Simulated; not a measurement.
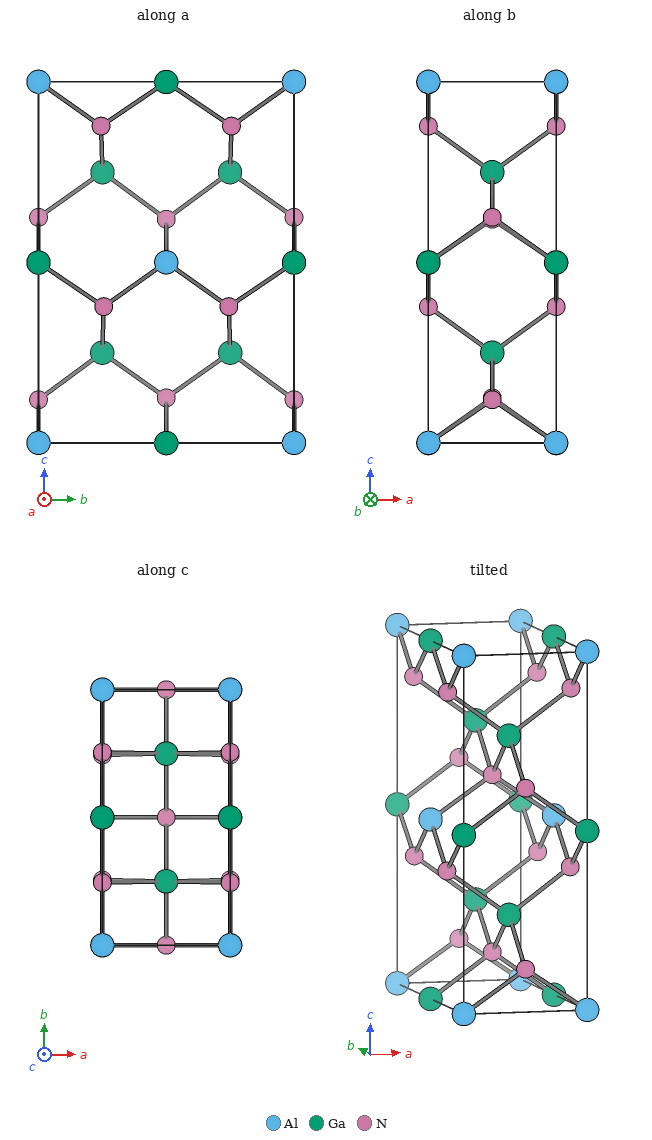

Drawn in the ball-and-stick manner and seen along the a axis, along the b axis, along the c axis and slightly off an axis. The edges of the conventional unit cell are marked.

Lattice parameters: a = 3.159 Å, b = 6.317 Å, c = 8.927 Å, α = 90.00°, β = 90.00°, γ = 90.00°.

Q: Write down what is shown as a table of Wyckoff sites, with free fractional coordinates to two decimals.

A: Space group Amm2 (No. 38).
```csv
atom,site,x,y,z
Al,2a,0.00,0.50,0.50
Ga,4e,0.50,0.25,0.75
Ga,2a,0.00,0.50,0.00
N,2b,0.50,0.50,0.62
N,4d,0.00,0.24,0.88
N,2b,0.50,0.50,0.12
```

The structure was taken from a structure type filled with these elements by a generator (whether the compound takes this form wasn't checked). Earlier steps of the study may have refined or changed the cell and positions. It went into a calculation with the program.
